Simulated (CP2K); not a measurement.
# AlSiNH3F (SMILES [F][Al]1[NH][SiH2]1) at IPEA1-xTB

What is the vertical ionisation energy of AlSiNH3F at IPEA1-xTB? 

Program for the calculation: CP2K 2026.2.

2 further runs of the same task are left out: 1 that didn't finish, 1 set aside as unsound or not needed.

## Step 1: The molecule

The species is AlSiNH3F (7 atoms), meant as a singlet with charge 0. As SMILES, `[F][Al]1[NH][SiH2]1`. The shape comes from GFN2-xTB, which is rough for such elements, and wasn't checked as a minimum.

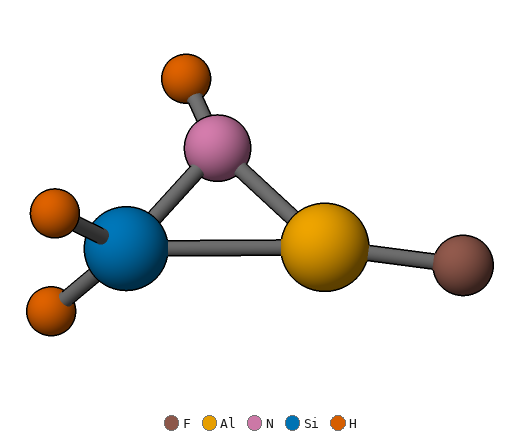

Viewed from a chosen angle; fluorine brown, aluminium amber, nitrogen pink, silicon blue, hydrogen orange.

## Step 2: A single-point energy at IPEA1-xTB

File job.inp:

```
&force_eval
 method QUICKSTEP
 &dft
  &qs
   method XTB
   eps_default 1.0E-10
   &xtb
    gfn_type TBLITE
    &tblite
     method IPEA1
    &end tblite
    check_atomic_charges F
   &end xtb
  &end qs
  # cluster boundary conditions
  &poisson
   periodic NONE
   poisson_solver ANALYTIC
  &end poisson
  &scf
   scf_guess ATOMIC
   eps_scf 1.0E-07
   max_scf 150
   added_mos 2
   &diagonalization
    algorithm STANDARD
   &end diagonalization
   &mixing
    method DIRECT_P_MIXING
    alpha 0.4
   &end mixing
  &end scf
  &print
   &moments
    periodic F
    reference COM
    max_moment 1
   &end moments
   &mo ON
    energies T
    occupation_numbers T
    ndigits 6
    &each
     qs_scf 0
    &end each
    add_last NUMERIC
   &end mo
   &hirshfeld OFF
   &end hirshfeld
  &end print
 &end dft
 # structure
 &subsys
  # vacuum box
  &cell
   abc 18.7 20.9 19.3
   periodic NONE
  &end cell
  &coord
   F      8.501745     8.017670    11.290370
   Al     8.575515     9.502090    10.539990
   N      9.794995    10.767820     9.955650
   Si     8.316615    11.591310     9.451480
   H     10.703455    11.192730     9.783300
   H      7.996545    12.882330    10.085410
   H      8.089725    11.799340     8.009630
  &end coord
 &end subsys
&end force_eval

&global
 project_name job
 run_type ENERGY
 print_level MEDIUM
&end global
```

Command:

```
$ OMP_NUM_THREADS=1 cp2k.psmp job.inp > job.out
```

Output:

```text
CP2K| version string:                                       CP2K version 2026.2
[...]
 GLOBAL| Method name                                                        CP2K
[...]
 GLOBAL| Run type                                                         ENERGY
[...]
                             - Atoms:                                          7
[...]
                             - Spherical basis functions:                     34
[...]
 Number of electrons:                                                         22
[...]
  *** SCF run converged in    20 steps ***
[...]
  Fermi energy:                                                -0.30483953566173
[...]
 TB_DIPOLE| Moment [Debye]         -0.35819869       2.55783898      -1.32237139
 TB_DIPOLE| Derivative [a.u.]       0.00000000       0.00000000       0.00000000
[...]
 ENERGY| Total FORCE_EVAL ( QS ) energy [hartree]            -14.194031439507839
[...]
```

It took 0.22 s on 1 thread of Arm Neoverse V2, shared host.

## Step 3: The doublet cation, same level

File calc.inp:

```
&GLOBAL
 PROJECT_NAME calc
 RUN_TYPE ENERGY
 PRINT_LEVEL MEDIUM
&END GLOBAL

&FORCE_EVAL
 METHOD Quickstep
 &DFT
  CHARGE 1
  MULTIPLICITY 2
  UKS T
  ! Quickstep
  &QS
   METHOD XTB
   EPS_DEFAULT 1.0E-10
   &XTB
    GFN_TYPE TBLITE
    &TBLITE
     METHOD IPEA1
    &END TBLITE
    CHECK_ATOMIC_CHARGES F
   &END XTB
  &END QS
  ! isolated system
  &POISSON
   PERIODIC NONE
   POISSON_SOLVER ANALYTIC
  &END POISSON
  &SCF
   SCF_GUESS ATOMIC
   EPS_SCF 1.0E-07
   MAX_SCF 150
   ADDED_MOS 8
   &DIAGONALIZATION
    ALGORITHM STANDARD
   &END DIAGONALIZATION
   &MIXING
    METHOD DIRECT_P_MIXING
    ALPHA 0.4
   &END MIXING
   &SMEAR ON
    METHOD FERMI_DIRAC
    ELECTRONIC_TEMPERATURE [K] 300
   &END SMEAR
  &END SCF
  &PRINT
   &MOMENTS
    PERIODIC F
    REFERENCE COM
    MAX_MOMENT 1
   &END MOMENTS
   &MO ON
    ENERGIES T
    OCCUPATION_NUMBERS T
    NDIGITS 6
    &EACH
     QS_SCF 0
    &END EACH
    ADD_LAST NUMERIC
   &END MO
   &HIRSHFELD OFF
   &END HIRSHFELD
  &END PRINT
 &END DFT
 &SUBSYS
  ! box in angstrom
  &CELL
   ABC [angstrom] 18.7 20.9 19.3
   PERIODIC NONE
  &END CELL
  &COORD
   F      8.501745     8.017670    11.290370
   Al     8.575515     9.502090    10.539990
   N      9.794995    10.767820     9.955650
   Si     8.316615    11.591310     9.451480
   H     10.703455    11.192730     9.783300
   H      7.996545    12.882330    10.085410
   H      8.089725    11.799340     8.009630
  &END COORD
 &END SUBSYS
&END FORCE_EVAL
```

Command:

```
$ OMP_NUM_THREADS=1 cp2k.psmp calc.inp > calc.out
```

Output:

```text
CP2K| version string:                                       CP2K version 2026.2
[...]
 GLOBAL| Method name                                                        CP2K
[...]
 GLOBAL| Run type                                                         ENERGY
[...]
                             - Atoms:                                          7
[...]
                             - Spherical basis functions:                     34
[...]
 Number of electrons:                                                         11
[...]
  *** SCF run converged in    23 steps ***
[...]
  Fermi energy:                                                -0.56493388320274
[...]
 TB_DIPOLE| Moment [Debye]         -0.38241098       5.03324675      -2.59949453
 TB_DIPOLE| Derivative [a.u.]       0.00000000       0.00000000       0.00000000
[...]
 ENERGY| Total FORCE_EVAL ( QS ) energy [hartree]            -13.717885769451899
[...]
```

Run time: 0.26 s. Hardware: 1 thread of Arm Neoverse V2, shared host.

## Step 4: Outcome

At IPEA1-xTB:

```
                                                   quantity         value
                             singlet AlSiNH3F: total energy  -14.19403 Eh
singlet AlSiNH3F: dipole moment (from atomic charges alone)        2.90 D
                              singlet AlSiNH3F: HOMO energy     -10.71 eV
                              singlet AlSiNH3F: LUMO energy      -7.40 eV
                            singlet AlSiNH3F: HOMO–LUMO gap       3.31 eV
                               doublet cation: total energy  -13.71789 Eh
         doublet cation: HOMO energy (highest over α and β)     -15.49 eV
          doublet cation: LUMO energy (lowest over α and β)     -15.26 eV
         vertical ionisation energy (to the doublet cation)     12.957 eV
```

In words: The vertical ionisation energy comes to 12.96 eV (299 kcal/mol). xTB total energies overstate such differences by several eV unless an empirical shift is taken off; none is applied here. The dipole (singlet AlSiNH3F) comes from point charges on the atoms alone, without atomic dipoles, so it is partial.
